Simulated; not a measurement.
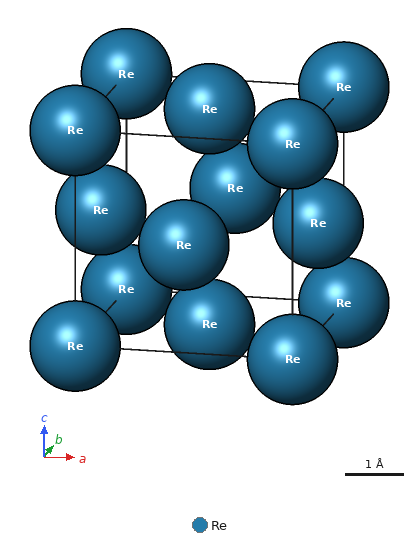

Fig. 1: The input geometry (spheres-only view of the cell 4 times as large as that of the calculation, set on its symmetry axes, seen slightly off an axis). An atom can appear more than once, as a periodic image.

Geometry relaxation of Re

Re (1 atom in the cell), computed with DFT, PBE, plane waves, PAW, no spin polarisation.

The structure was built on a prototype by a generator; it need not be a known phase.

**Input file**
```yaml
crystal:
  lattice:
    - [0.0, 1.9554744261, 1.9554744261]
    - [1.9554744261, 0.0, 1.9554744261]
    - [1.9554744261, 1.9554744261, 0.0]
  atoms:
    - { symbol: Re, position: [0.0, 0.0, 0.0] }
kpoints:
  mp_grid: { grid: [28, 28, 28] }
scf:
  occupations: { method: fermi_dirac, width: 0.08 }
hamiltonian:
  xc: pbe
  pseudopotentials: { kind: paw }
output:
  forces: true
  stress: true
relax:
  f_tol: 0.005
  max_steps: 40
  cell: {}
```

Launched with:
```bash
dft run input.yaml --threads 1 --pin off --max-ram 3584MiB --backend cpu --events-out ev --progress --plain --runs-dir out
```

**The program's output**
```
Engine: dft, x86_64-unknown-linux-gnu
Pseudopotentials: kind: paw
Pseudopotential: Re, paw, valence charge 15, recommended cutoff 420 eV (normal), Re.paw
Functional definition: PBE
  parameter kappa = 0.804
  parameter beta = 0.06672455060314922
  exchange = pbe_x(kappa = kappa, mu = beta*pi^2/3)
  correlation = pbe_c(beta = beta)
Crystal: 1 atoms, lattice volume = 14.955 Å³
Basis set: ecut = 420 eV, 283 PW (Γ), exchange–correlation on 40×40×40 points (8 copies of the dense FFT grid, shifted against one another)
Bands: 12, of which v1, the nominal top of the filled ones, is band 8 counted from 1 (7 counted from 0)
Symmetry: 48 space group operations
Space group: Fm-3m (ITA 225), of the structure as read, at distance tolerance 2.5e-5 Å
k-points: 624 of 21952
Non-local potential: Re, projectors of the file, l = 0: 3, l = 1: 2, l = 2: 2, l = 3: 1
PAW form: soft (Blöchl's): semilocal exchange-correlation on the pseudo side does not see the compensation charge
PAW one-centre angular grid: Re, 590 points (default); XC on 64 Gauss nodes
Initial density: superposition of atomic densities (neutral atoms: chi_scale 0, normalization atom), corrected by the library's trained network
Initial wavefunctions: pseudopotential atomic-orbital guess
Functional: x = pbe(κ = 0.804, μ = 0.2195149727645171), c = pbe(β = 0.06672455060314922)
SCF iter   1: F=—  HF=-10868.022205 eV  |F-HF|=—  |Δ(HF+E_count)|=         —  Δρ=6.12e-3  dr2=1.61e-3  ethr=1.77e-3  ⟨swp⟩=5.1  Hψ=39530  notcnv=0
preconditioner: auto → none  [metal: Δε(μ)=0.003 eV  Ē_g=11.240 eV  σ=0.080 eV  W_gap=0.01  n_scr=0 (ndim 8)  ℏωp=25.4 eV  f_vac=0.000  D(μ)=0.85/eV (n_scr^D=14)]
SCF iter   2: F=—  HF=-10868.022771 eV  |F-HF|=—  |Δ(HF+E_count)|=   5.66e-4  Δρ=3.00e-3  dr2=3.03e-4  ethr=1.07e-5  ⟨swp⟩=1.6  Hψ=13580  notcnv=0
SCF iter   3: F=—  HF=-10868.023036 eV  |F-HF|=—  |Δ(HF+E_count)|=   2.65e-4  Δρ=4.74e-4  dr2=9.37e-6  ethr=2.02e-6  ⟨swp⟩=1.1  Hψ=7741  notcnv=0
SCF iter   4: F=—  HF=-10868.023041 eV  |F-HF|=—  |Δ(HF+E_count)|=   4.14e-6  Δρ=3.75e-5  dr2=7.15e-8  ethr=6.25e-8  ⟨swp⟩=2.6  Hψ=11120  notcnv=0
iter 5 did not close the SCF: its close was put off for the readings that it lacked (scf_convergence_deferred on its scf_iter line)
SCF iter   5: F=-10868.023041 eV  HF=-10868.023041 eV  |F-HF|=4.68e-9  |Δ(HF+E_count)|=   1.66e-9  Δρ=9.91e-6  dr2=6.78e-9  ethr=4.77e-10  ⟨swp⟩=2.6  Hψ=11742  notcnv=0
SCF iter   6: F=-10868.023041 eV  HF=-10868.023041 eV  |F-HF|=1.67e-10  |Δ(HF+E_count)|=   2.84e-9  Δρ=2.10e-6  dr2=2.71e-10  ethr=4.52e-11  ⟨swp⟩=1.1  Hψ=22384  notcnv=0
SCF 1 converged in 6 iterations: F = -10868.023041 eV  dr2 = 2.71e-10
  greatest PAW one-centre occupation: 1.000 electrons in one spin orbital (limit 2), on the Re atom at site 0 (counted from 0), in its partial waves of l = 0
relax step   1: F+E_penalty+E_count = -10868.02304053 eV  Δ(F+E_penalty+E_count) = +0.000e0 eV  max|allowed force component| = 0.000e0 eV/Å  Δτ_max = 0.0000 Å  P = +1.167 GPa  Ω = 14.955 Å³  (6 SCF iters, dr2 threshold 1.00e-7 eV, accepted)
Crystal: 1 atoms, lattice volume = 15.121 Å³
Basis set: ecut = 420 eV, 307 PW (Γ), exchange–correlation on 40×40×40 points (8 copies of the dense FFT grid, shifted against one another)
Initial density: handed on by an earlier stage of this run
Initial wavefunctions: those handed on with the density
iter 1 solved again at ethr=6.18e-8 eV; its pass at ethr=3.10e-3 eV (dr2=9.27e-6 eV) is discarded
SCF iter   1: F=—  HF=-10868.021997 eV  |F-HF|=—  |Δ(HF+E_count)|=         —  Δρ=3.96e-4  dr2=9.21e-6  ethr=6.18e-8  ⟨swp⟩=2.6  Hψ=52245  notcnv=0
preconditioner: auto → none  [metal: Δε(μ)=0.016 eV  Ē_g=11.122 eV  σ=0.080 eV  W_gap=0.05  n_scr=0 (ndim 8)  ℏωp=25.3 eV  f_vac=0.000  D(μ)=0.87/eV (n_scr^D=14)]
SCF iter   2: F=—  HF=-10868.022002 eV  |F-HF|=—  |Δ(HF+E_count)|=   5.09e-6  Δρ=2.02e-4  dr2=2.14e-6  ethr=6.14e-8  ⟨swp⟩=1.0  Hψ=7488  notcnv=0
SCF iter   3: F=—  HF=-10868.022004 eV  |F-HF|=—  |Δ(HF+E_count)|=   2.00e-6  Δρ=3.01e-5  dr2=1.41e-7  ethr=1.43e-8  ⟨swp⟩=1.0  Hψ=7509  notcnv=0
SCF iter   4: F=-10868.022004 eV  HF=-10868.022004 eV  |F-HF|=1.26e-10  |Δ(HF+E_count)|=   6.11e-8  Δρ=2.71e-6  dr2=2.60e-10  ethr=6.67e-10  ⟨swp⟩=4.0  Hψ=21745  notcnv=0
SCF 2 converged in 4 iterations: F = -10868.022004 eV  dr2 = 2.60e-10
relax step   2: F+E_penalty+E_count = -10868.02200393 eV  Δ(F+E_penalty+E_count) = +1.037e-3 eV  max|allowed force component| = 0.000e0 eV/Å  Δτ_max = 0.0000 Å  P = -2.795 GPa  Ω = 15.121 Å³  energy of the carried Pulay correction = -1.732e-4 eV  (4 SCF iters, dr2 threshold 1.00e-7 eV, rejected (line search))
Crystal: 1 atoms, lattice volume = 15.003 Å³
iter 1 solved again at ethr=2.98e-8 eV; its pass at ethr=3.10e-3 eV (dr2=4.48e-6 eV) is discarded
SCF iter   1: F=—  HF=-10868.023160 eV  |F-HF|=—  |Δ(HF+E_count)|=         —  Δρ=2.80e-4  dr2=4.58e-6  ethr=2.98e-8  ⟨swp⟩=3.0  Hψ=53018  notcnv=0
preconditioner: auto → none  [metal: Δε(μ)=0.017 eV  Ē_g=11.207 eV  σ=0.080 eV  W_gap=0.05  n_scr=0 (ndim 8)  ℏωp=25.4 eV  f_vac=0.000  D(μ)=0.86/eV (n_scr^D=14)]
SCF iter   2: F=—  HF=-10868.023162 eV  |F-HF|=—  |Δ(HF+E_count)|=   2.52e-6  Δρ=1.42e-4  dr2=1.06e-6  ethr=2.98e-8  ⟨swp⟩=1.0  Hψ=7488  notcnv=0
SCF iter   3: F=—  HF=-10868.023163 eV  |F-HF|=—  |Δ(HF+E_count)|=   1.24e-6  Δρ=2.04e-5  dr2=6.47e-8  ethr=7.05e-9  ⟨swp⟩=1.0  Hψ=7497  notcnv=0
SCF iter   4: F=—  HF=-10868.023163 eV  |F-HF|=—  |Δ(HF+E_count)|=   2.79e-8  Δρ=1.97e-6  dr2=1.45e-10  ethr=4.32e-10  ⟨swp⟩=2.1  Hψ=10980  notcnv=0
SCF iter   5: F=-10868.023163 eV  HF=-10868.023163 eV  |F-HF|=0.00e0  |Δ(HF+E_count)|=  1.02e-10  Δρ=4.26e-7  dr2=8.97e-12  ethr=1.00e-12  ⟨swp⟩=5.5  Hψ=28731  notcnv=0
SCF 3 converged in 5 iterations: F = -10868.023163 eV  dr2 = 8.97e-12
relax step   3: F+E_penalty+E_count = -10868.02316331 eV  Δ(F+E_penalty+E_count) = -1.228e-4 eV  max|allowed force component| = 0.000e0 eV/Å  Δτ_max = 0.0000 Å  P = -0.016 GPa  Ω = 15.003 Å³  energy of the carried Pulay correction = -5.081e-5 eV  (5 SCF iters, accepted)
Initial wavefunctions: pseudopotential atomic-orbital guess (no wavefunctions were taken with the density)
iter 1 solved again at ethr=3.71e-8 eV; its pass at ethr=3.10e-3 eV (dr2=5.57e-6 eV) is discarded
SCF iter   1: F=—  HF=-10868.023216 eV  |F-HF|=—  |Δ(HF+E_count)|=         —  Δρ=5.80e-5  dr2=1.35e-8  ethr=3.71e-8  ⟨swp⟩=3.0  Hψ=59173  notcnv=0
preconditioner: auto → none  [metal: Δε(μ)=0.017 eV  Ē_g=11.206 eV  σ=0.080 eV  W_gap=0.05  n_scr=0 (ndim 8)  ℏωp=25.4 eV  f_vac=0.000  D(μ)=0.86/eV (n_scr^D=14)]
SCF iter   2: F=—  HF=-10868.023216 eV  |F-HF|=—  |Δ(HF+E_count)|=   8.12e-8  Δρ=2.89e-5  dr2=3.21e-9  ethr=9.03e-11  ⟨swp⟩=2.2  Hψ=10447  notcnv=0
SCF iter   3: F=—  HF=-10868.023216 eV  |F-HF|=—  |Δ(HF+E_count)|=   1.90e-7  Δρ=8.10e-7  dr2=2.71e-11  ethr=2.14e-11  ⟨swp⟩=1.4  Hψ=9347  notcnv=0
SCF iter   4: F=-10868.023216 eV  HF=-10868.023216 eV  |F-HF|=9.09e-12  |Δ(HF+E_count)|=  9.09e-11  Δρ=2.01e-7  dr2=1.31e-12  ethr=1.00e-12  ⟨swp⟩=5.1  Hψ=26726  notcnv=0
SCF 4 converged in 4 iterations: F = -10868.023216 eV  dr2 = 1.31e-12
relax step   4: F+E_penalty+E_count = -10868.02321574 eV  Δ(F+E_penalty+E_count) = -5.243e-5 eV  max|allowed force component| = 0.000e0 eV/Å  Δτ_max = 0.0000 Å  P = -0.016 GPa  Ω = 15.003 Å³  stress off target by 1.59e-2 GPa  SCF on the basis re-selected at this cell (its energy is not comparable with the rows above)  (4 SCF iters)
```

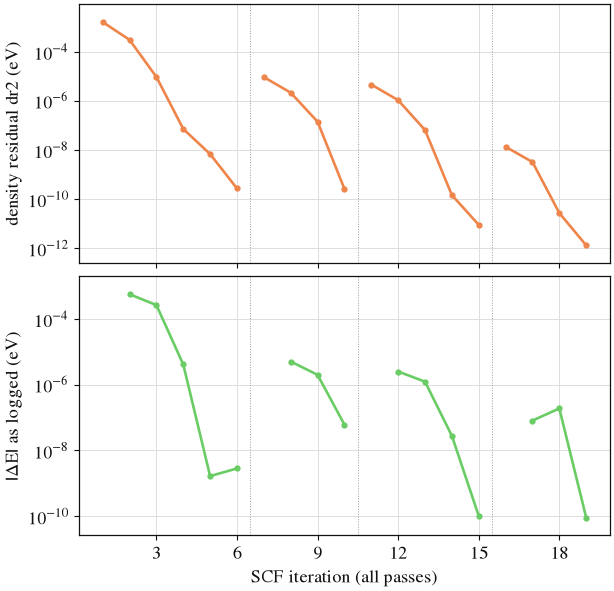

Fig. 2: Convergence of the self-consistent field: density residual dr2 and size of the energy change against the SCF iteration. The dotted lines part the SCF passes of the relaxation: geometry steps, rejected trials and re-solves on a re-selected basis. The passes take 6, 4, 5 and 4 iterations.

```
basis re-selected at this cell: Δ(F+E_penalty+E_count) = -5.243e-5 eV, ΔP = -0.000 GPa vs the last step (what re-selecting the basis moved, of the pressure what is left beyond the Pulay correction that the steps carried, after the strain that the cell walked since its last selection, with what the two solves' SCF thresholds leave and, on support functions, any second-order correction that the steps lacked; it is no measure of the basis error at this ecutwfc). This SCF's stress stands 1.59e-2 GPa from its target on what of the cell is left free (relax.cell.stress_tol is 5.00e-2 GPa) and its largest allowed force component is 0.00e0 eV/Å (relax.f_tol is 5.00e-3 eV/Å): within both
SCF converged after 4 iterations
Free energy (F): -10868.023216 eV
Harris-Foulkes:  -10868.023216 eV  (|F-HF|=9.09e-12)
Internal energy: -10868.005121 eV  (E = F + TS)
E sigma→0 (E₀):  -10868.014168 eV
Entropy (-TS):   -0.018095 eV (-18.095 meV/atom)
Fermi energy:    23.721196 eV
--- Per-component energies (eV) ---
  E_band       = -79.081881
  E_kinetic    = 540.411031
  E_local      = -773.420054  (includes V_loc(G=0)·N_el)
  E_nonlocal   = 48.425675
  E_hartree    = 276.350392
  E_xc         = -403.793931
  E_vxc        = -303.835227  (∫ρ·V_xc dr)
  E_paw        = -8658.922586  (= ΣΔE_a)
  E_vpaw       = -143.363995  (= ΣTr[D̂ρ^β])
  E_aug_tail   = -0.000067  (compensation charges beyond the density's cutoff)
  E_ewald      = -1897.055581
  E_smearing   = -0.018095  (= −TS)
  E_closure    = 0.000000  (closes the sum)
  Σ components = -10868.023216   (vs F -10868.023216, Δ=0.00e0)
--- Forces (eV/Å), atoms counted from 1 ---
  atom   1  Re     0.00000000     0.00000000     0.00000000
  max |Σ_I F_I| component: 8.22e-32 eV/Å
--- Stress (GPa, compression-positive) ---
       -0.015913      -0.000000      -0.000000
       -0.000000      -0.015913      -0.000000
       -0.000000      -0.000000      -0.015913
  P = ⅓ Tr σ = -0.0159 GPa (-0.159 kbar)
--- Relaxed structure (3 steps of the walk, 2 accepted, 1 SCFs on fresh bases) ---
  F+E_penalty+E_count = -10868.02321574 eV   max|allowed force component| = 0.000e0 eV/Å   (the final SCF, on the basis selected at the relaxed cell)
  cell:  # Å, volume = 15.0035 Å³
    - [6.687675793175462e-35, 1.9575846312238725, 1.9575846312238725]
    - [1.9575846312238725, -1.2738430082238974e-35, 1.9575846312238725]
    - [1.9575846312238725, 1.9575846312238725, 7.961518801399359e-35]
  atoms:
    - { symbol: Re, position: [0.0, 0.0, 0.0] }
```

**Trajectory as extended XYZ (Å, eV, eV/Å), 4 frames, from step=1 to step=4**
```
1
Lattice="0.0000 1.9555 1.9555 1.9555 0.0000 1.9555 1.9555 1.9555 0.0000" Properties=species:S:1:pos:R:3:forces:R:3 step=1 energy=-10868.02304 pressure_GPa=1.17
Re    0.0000    0.0000    0.0000    0.0000   0.0000   0.0000
1
Lattice="0.0000 1.9627 1.9627 1.9627 0.0000 1.9627 1.9627 1.9627 0.0000" Properties=species:S:1:pos:R:3:forces:R:3 step=2 energy=-10868.02200 pressure_GPa=-2.80 accepted=F
Re    0.0000    0.0000    0.0000    0.0000   0.0000   0.0000
1
Lattice="0.0000 1.9576 1.9576 1.9576 0.0000 1.9576 1.9576 1.9576 0.0000" Properties=species:S:1:pos:R:3:forces:R:3 step=3 energy=-10868.02316 pressure_GPa=-0.02
Re    0.0000    0.0000    0.0000    0.0000   0.0000   0.0000
1
Lattice="0.0000 1.9576 1.9576 1.9576 0.0000 1.9576 1.9576 1.9576 0.0000" Properties=species:S:1:pos:R:3:forces:R:3 step=4 energy=-10868.02322 pressure_GPa=-0.02
Re    0.0000    0.0000    0.0000    0.0000   0.0000   0.0000
```

**Results in brief**

```json
{"quantity": "outcome", "value": "converged"}
{"quantity": "space group (tolerance 0.01 Å)", "value": "Fm-3m (225)"}
{"quantity": "electrons treated", "value": "15"}
{"quantity": "free energy", "value": "−10868.0232 eV"}
{"quantity": "Fermi energy", "value": "23.721 eV"}
{"quantity": "pressure", "value": "−0.02 GPa"}
{"quantity": "final volume", "value": "15.00 Å³"}
{"quantity": "largest force (length of the vector) at the end", "value": "under 0.001 eV/Å"}
{"quantity": "final cell", "value": "a = 2.768 Å, b = 2.768 Å, c = 2.768 Å, α = 60.00°, β = 60.00°, γ = 60.00°"}
{"quantity": "hardware", "value": "1 thread of AMD EPYC (Zen 3), 32 GiB of memory available, shared host"}
{"quantity": "wall time", "value": "15 s"}
{"quantity": "peak memory", "value": "0.44 GiB"}
```

Settings chosen away from the usual ones: kpoints.mp_grid.grid = [28, 28, 28]. Spin–orbit coupling is left out, which matters for Re.
